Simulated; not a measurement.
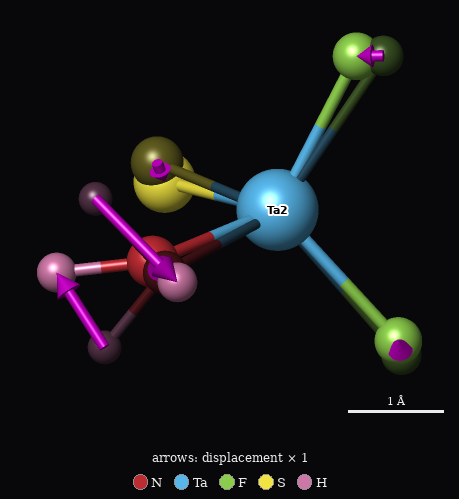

This is a relaxation of TaNH₂SF₂ (coarse preliminary run). The starting structure is drawn faded, the final one solid; purple arrows show the displacements, at their true length. The two geometries are superimposed by the best rigid fit.

Style: ball-and-stick. Shown from a free direction.

The start comes from a force field.

Level of theory: RKS PBE-D4/def2-SVP. (force threshold 0.03 eV/Å; at most 200 steps)

Atoms of which element are displaced furthest, and by how much?

Answer. Hydrogen: up to 1.29 Å, against 0.39 Å for nitrogen.

What happened in the run?

Answer. The largest move after the best rigid fit is that of an H atom, 1.29 Å. By element the largest moves are H 1.29 Å, N 0.39 Å, F 0.36 Å, S 0.27 Å, Ta 0.04 Å. Near-neighbour distances that change, for instance: N–Ta 2.148 → 1.962 Å, F–Ta 2.076 → 1.894 Å, H–N 1.092 → 1.028 Å, H–N 1.065 → 1.025 Å. Among the angles between lasting bonds that change: Ta–N–H 107.3° → 127.3°, Ta–N–H 108.7° → 122.6°, H–N–H 101.0° → 110.1°. Over 15 accepted moves (16 points after the start) the energy falls by 150.5 kJ/mol. The largest force component goes from 3.6 to 0.016 eV/Å. The line search rejected the trial step at point 7 of the run, counted from 0. The forces were under the threshold at step 5 (counted from 0), but the run went on from there.

Cost: the run behind this (7 atoms in its input) needed 20 s on 4 threads of Arm Neoverse V2. The command was `dft run in.yaml --threads 4 --pin off --events-out ev --progress --plain --max-ram 10444MiB`. The host was shared, so the time is rough. The program was a development build.
